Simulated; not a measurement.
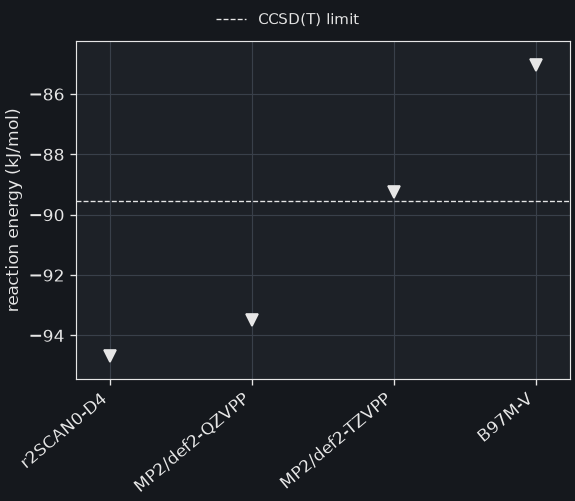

Electronic reaction energy of C₃H₁₀Ge (C[CH2][GeH2][CH3]) + H₂Te ([TeH2]) → CH₆GeTe ([CH3][GeH2][TeH]) + C₂H₆ (CC) (SMILES in brackets) at several levels (functionals in def2-TZVPP unless a basis is named), isolated molecules at PBE0-D4 triple-zeta geometries, minima by their frequencies, no zero-point or thermal terms. The line is frozen-core CCSD(T) at the basis limit (MP2 extrapolated from triple and quadruple zeta, plus CCSD(T) less MP2 in a smaller set). The distance of MP2/def2-QZVPP and MP2/def2-TZVPP to the limit includes basis error. Core potentials past Kr. The limit lies 7.0 kJ/mol from CCSD(T)/def2-TZVPP, so the line itself is uncertain by a part of that.

What range do the values span, the line included?

From −94.7 kJ/mol (r2SCAN0-D4) to −85.0 kJ/mol (B97M-V).

What do zero-point energy and temperature add?

Zero-point change 11.7 kJ/mol; at 298.15 K and 1 bar the CCSD(T) limit plus thermal terms gives an enthalpy of reaction of −78.3 and a free energy of −77.9 kJ/mol (harmonic PBE0-D4 modes, ideal gas).

Known limits of this run: no scalar relativity up to krypton; outer-core shells are correlated without core-valence functions, which makes the correlated values less sure; spin-orbit coupling is left out, and with Te it can shift these values; one conformer of each flexible molecule.
